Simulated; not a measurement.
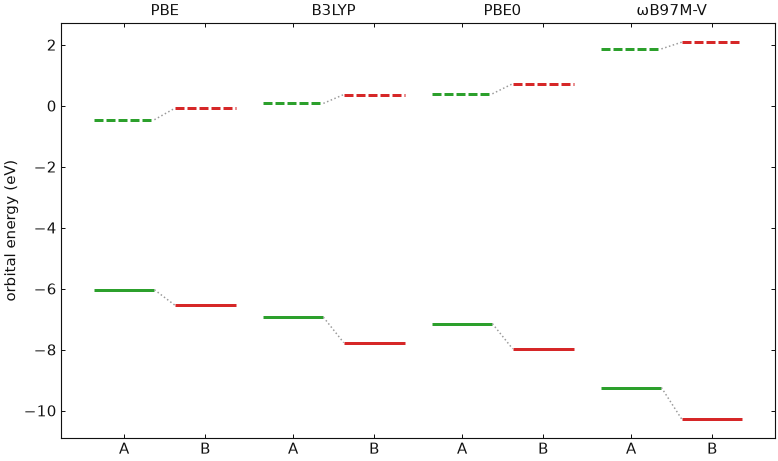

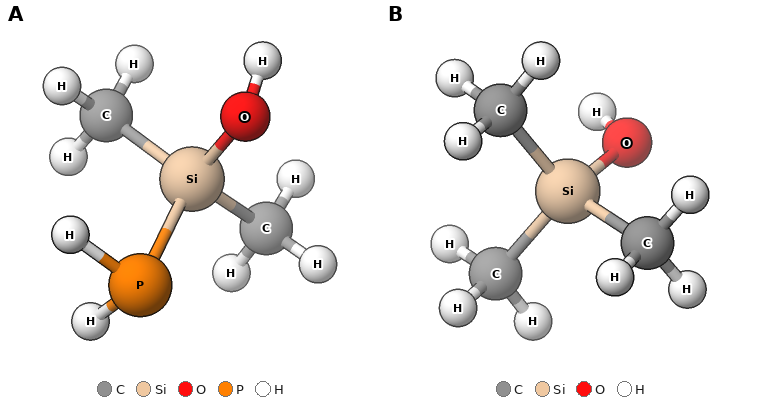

One change: A, C₂H₉OPSi (SMILES C[Si](C)(O)P), becomes B, C₃H₁₀OSi (SMILES C[Si](C)(C)O). PH₂ on Si is replaced by CH₃. HOMO (solid) and LUMO (dashed) computed in def2-TZVPP at PBE0-D4/def2-TZVP geometries, both minima by their frequencies, gas phase. Empty levels above zero depend strongly on the basis.

What does the change do to HOMO and LUMO?

Answer. PBE: the HOMO falls by 0.50 eV, the LUMO rises by 0.38 eV, and the separation goes from 5.58 to 6.45 eV. B3LYP: the HOMO falls by 0.84 eV, the LUMO rises by 0.29 eV, and the separation goes from 7.01 to 8.14 eV. PBE0: the HOMO falls by 0.83 eV, the LUMO rises by 0.33 eV, and the separation goes from 7.54 to 8.70 eV. ωB97M-V: the HOMO falls by 1.03 eV, the LUMO rises by 0.22 eV, and the separation goes from 11.11 to 12.36 eV.

Do the functionals agree on the effect?

Answer. They agree on the direction for both levels; the HOMO shift lies between −1.03 and −0.50 eV and the LUMO shift between 0.22 and 0.38 eV, while the separations themselves differ by up to 5.9 eV between functionals.
